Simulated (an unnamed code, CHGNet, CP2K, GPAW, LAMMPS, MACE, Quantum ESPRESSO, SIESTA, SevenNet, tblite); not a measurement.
## Atom list for Water on Al(111) at 330 K (96 atoms)

This is the geometry as built. Method: Kohn-Sham DFT, PBE, PAW, atomic orbitals (dzp); LCAO dzp; h 0.18 Å; other mixer settings; levels smeared at 580 K; far from plane-wave PBE on this cell, through basis, grid or potentials (GPAW 26.7.0); Γ point.

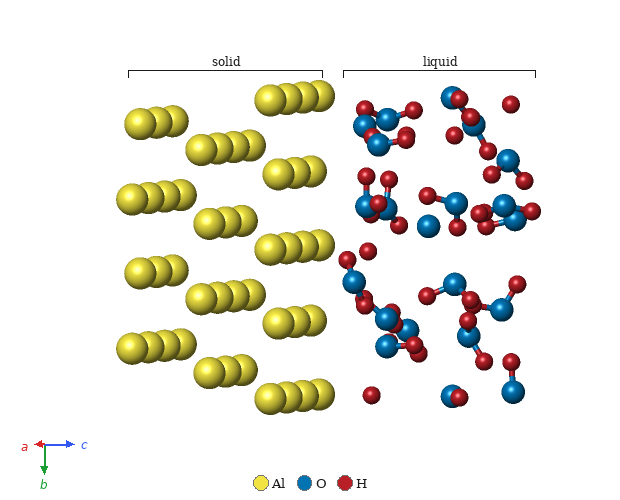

The structure (aluminium yellow, oxygen blue, hydrogen red). Bonds to atoms that aren't drawn are left out. Some periodic images of atoms are drawn too.

Cell vectors (Å):

```
8.591 0.000 0.000
0.000 9.920 0.000
0.000 0.000 23.017
```

Positions in Å, forces in eV/Å:

```tsv
atom	x	y	z	fx	fy	fz
Al1	1.432	0.827	0.000	0.091	-0.065	0.443
Al2	4.296	0.827	0.000	-0.067	-0.009	0.401
Al3	7.160	0.827	0.000	-0.035	-0.124	0.380
Al4	0.000	3.307	0.000	-0.021	-0.032	0.442
Al5	2.864	3.307	0.000	-0.016	-0.027	0.404
Al6	5.728	3.307	0.000	0.024	0.013	0.382
Al7	1.432	5.787	0.000	0.030	-0.005	0.360
Al8	4.296	5.787	0.000	-0.011	-0.046	0.374
Al9	7.160	5.787	0.000	-0.022	0.014	0.331
Al10	0.000	8.267	0.000	-0.001	0.015	0.386
Al11	2.864	8.267	0.000	-0.065	-0.053	0.377
Al12	5.728	8.267	0.000	0.067	-0.030	0.359
Al13	0.000	1.653	2.338	0.002	-0.009	0.017
Al14	2.864	1.653	2.338	0.041	0.000	-0.050
Al15	5.728	1.653	2.338	-0.036	0.001	-0.010
Al16	1.432	4.133	2.338	0.043	0.004	-0.022
Al17	4.296	4.133	2.338	0.010	-0.020	0.019
Al18	7.160	4.133	2.338	-0.033	-0.058	-0.066
Al19	0.000	6.614	2.338	0.064	0.057	0.015
Al20	2.864	6.614	2.338	-0.058	-0.021	-0.036
Al21	5.728	6.614	2.338	-0.004	0.013	-0.005
Al22	1.432	9.094	2.338	-0.051	0.019	-0.021
Al23	4.296	9.094	2.338	-0.004	0.049	-0.038
Al24	7.160	9.094	2.338	0.019	-0.003	-0.046
Al25	0.000	0.000	4.676	-0.034	0.116	-0.501
Al26	2.864	0.000	4.676	-0.111	-0.112	-0.939
Al27	5.728	0.000	4.676	0.088	0.124	-0.203
Al28	1.432	2.480	4.676	-0.030	0.038	-0.538
Al29	4.296	2.480	4.676	-0.040	0.022	-0.712
Al30	7.160	2.480	4.676	0.079	-0.037	-0.575
Al31	0.000	4.960	4.676	0.092	-0.093	-0.575
Al32	2.864	4.960	4.676	-0.068	-0.078	-0.395
Al33	5.728	4.960	4.676	-0.128	-0.116	-0.822
Al34	1.432	7.440	4.676	0.014	0.044	-0.610
Al35	4.296	7.440	4.676	0.074	0.131	-0.676
Al36	7.160	7.440	4.676	-0.058	0.088	-0.579
O37	6.290	3.516	12.144	0.489	-0.152	0.608
H38	5.717	3.759	11.362	-0.666	0.045	-0.034
H39	5.794	3.707	12.992	0.163	-0.047	-0.880
O40	2.577	2.082	11.566	-0.352	-0.822	0.450
H41	3.376	2.532	11.169	-0.150	0.424	-0.193
H42	1.997	2.765	12.012	0.232	-0.098	-0.742
O43	0.189	7.084	10.898	-0.058	0.014	0.093
H44	0.186	6.234	11.424	0.619	-0.231	-0.446
H45	0.615	6.923	10.008	-0.081	-0.244	0.383
O46	3.403	6.186	9.922	-0.118	-0.718	1.303
H47	3.503	6.580	9.009	0.343	0.296	0.037
H48	3.972	6.694	10.568	-0.174	-0.077	-0.727
O49	3.577	9.903	9.878	-0.393	-0.263	-0.078
H50	2.978	0.624	10.358	0.750	0.108	0.516
H51	4.490	0.010	10.286	-0.383	0.518	-0.012
O52	0.727	7.769	7.813	0.309	0.233	0.678
H53	0.220	7.184	7.181	-0.330	0.341	0.187
H54	0.157	8.546	8.080	0.246	-0.534	-0.537
O55	5.985	0.890	7.373	-0.696	0.778	-0.525
H56	5.878	9.838	7.583	0.319	-0.155	0.540
H57	6.824	1.232	7.794	0.323	-0.780	0.035
O58	0.373	4.313	8.456	0.523	0.140	0.477
H59	8.529	3.422	8.326	-0.038	0.219	-0.182
H60	8.451	5.010	7.956	-0.560	-0.177	0.168
O61	6.242	7.851	10.939	-0.919	0.138	-0.253
H62	6.281	8.699	11.468	0.177	-0.211	-0.242
H63	7.086	7.333	11.079	0.152	0.503	-0.168
O64	4.366	3.484	10.160	0.450	-0.373	0.547
H65	4.689	3.224	9.250	-0.191	0.478	0.102
H66	3.772	4.285	10.086	0.255	0.488	-0.561
O67	5.504	3.567	7.351	0.560	0.680	0.507
H68	5.563	2.569	7.347	-0.460	-0.231	-0.187
H69	4.545	3.845	7.303	-0.304	-0.528	0.045
O70	3.445	7.343	7.624	0.336	-0.019	0.217
H71	2.468	7.543	7.697	-0.435	0.176	-0.347
H72	3.594	6.678	6.893	-0.336	0.015	-0.164
O73	2.830	3.690	7.481	0.538	0.336	-0.139
H74	2.061	4.255	7.780	-0.420	-0.684	0.228
H75	2.578	2.724	7.541	-0.056	0.105	0.077
O76	8.366	1.470	8.297	0.232	0.423	0.461
H77	0.591	1.292	7.749	0.120	-0.214	0.288
H78	8.567	1.296	9.261	0.165	-0.149	-0.375
O79	7.256	6.056	7.255	0.610	-0.425	-0.001
H80	6.663	5.327	6.911	-0.041	0.189	0.292
H81	6.699	6.845	7.514	-0.685	0.297	0.367
O82	2.573	0.730	7.488	-1.051	0.783	0.067
H83	3.265	0.376	6.859	0.124	0.075	0.501
H84	2.775	0.417	8.416	1.031	-0.375	-0.047
O85	6.388	0.829	11.140	-0.644	-0.313	-0.307
H86	6.232	1.707	11.592	0.387	-0.168	0.129
H87	7.349	0.570	11.237	0.167	0.307	0.192
O88	0.510	4.072	11.410	0.147	0.463	0.409
H89	8.190	3.753	11.668	-0.065	0.234	-0.368
H90	0.521	4.302	10.437	-0.351	-0.429	-0.023
O91	5.850	8.218	8.096	0.817	0.218	-0.337
H92	4.864	8.093	7.979	-0.242	-0.320	0.262
H93	6.080	8.164	9.067	-0.360	-0.023	0.630
O94	0.331	9.815	11.313	0.257	0.458	-0.265
H95	0.349	8.817	11.251	0.371	-0.062	-0.017
H96	1.264	0.239	11.412	-0.491	-0.191	0.163
```

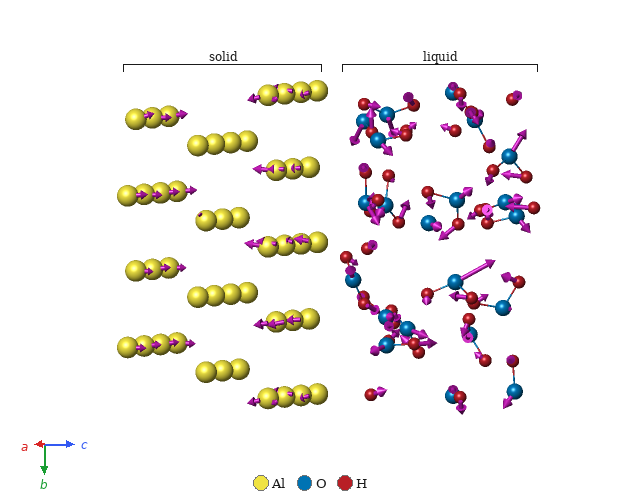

The forces as arrows, the longest 1.49 eV/Å. Bonds to atoms that aren't drawn are left out. Some periodic images of atoms are drawn too.

The network of contacts between molecules at the start is that of the classical potential that made the cell, and needn't be the one that DFT or experiment would give. The functional has no dispersion term, which matters for the binding between molecules or layers. Only the Γ point is sampled, in a cell whose shortest periodic width is 9 Å.

The r.m.s. force component is 0.357 eV/Å; the longest force, 1.49 eV/Å, acts on O46.

Cost of the run (GPAW, single point, PBE, Al9H10O5, 96 atoms, k-mesh 1×1×1, basis dzp): 11 min of wall time on 2 MPI ranks of Arm Neoverse N1, shared host.

[Logs are printed without paths, hosts, clocks, repeated set-up lines and the standing remarks that a program may print on its own settings, such as how far it seeks lower states.]

[Hosts, paths, dates, database ids (printed as entryN), source tags and the programs' standing remarks are cut or masked in the printed files.]

[This study's Quantum ESPRESSO runs used version 7.5.]
